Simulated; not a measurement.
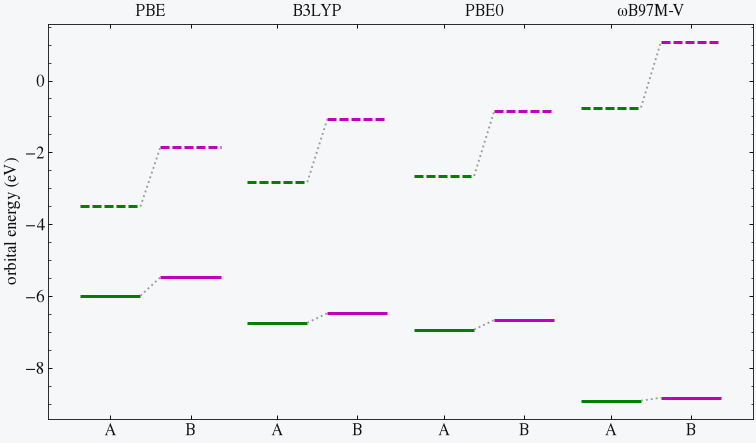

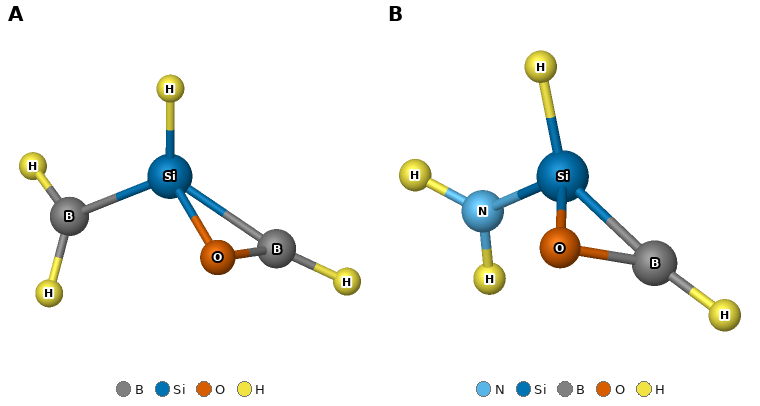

One change: A, B₂SiH₄O (SMILES B[Si@@H]1BO1), becomes B, BSiNH₄O (SMILES N[Si@@H]1BO1). BH₂ on Si is replaced by NH₂. HOMO (solid) and LUMO (dashed) computed in def2-TZVPP at PBE0-D4/def2-TZVP geometries, both minima by their frequencies, gas phase. Empty levels above zero depend strongly on the basis.

### What does the change do to HOMO and LUMO?

PBE: the HOMO rises by 0.51 eV, the LUMO rises by 1.66 eV, and the separation goes from 2.49 to 3.63 eV. B3LYP: the HOMO rises by 0.27 eV, the LUMO rises by 1.75 eV, and the separation goes from 3.92 to 5.41 eV. PBE0: the HOMO rises by 0.26 eV, the LUMO rises by 1.80 eV, and the separation goes from 4.28 to 5.81 eV. ωB97M-V: the HOMO rises by 0.08 eV, the LUMO rises by 1.83 eV, and the separation goes from 8.16 to 9.91 eV.

### Do the functionals agree on the effect?

They agree on the direction for both levels; the HOMO shift lies between 0.08 and 0.51 eV and the LUMO shift between 1.66 and 1.83 eV, while the separations themselves differ by up to 6.3 eV between functionals.
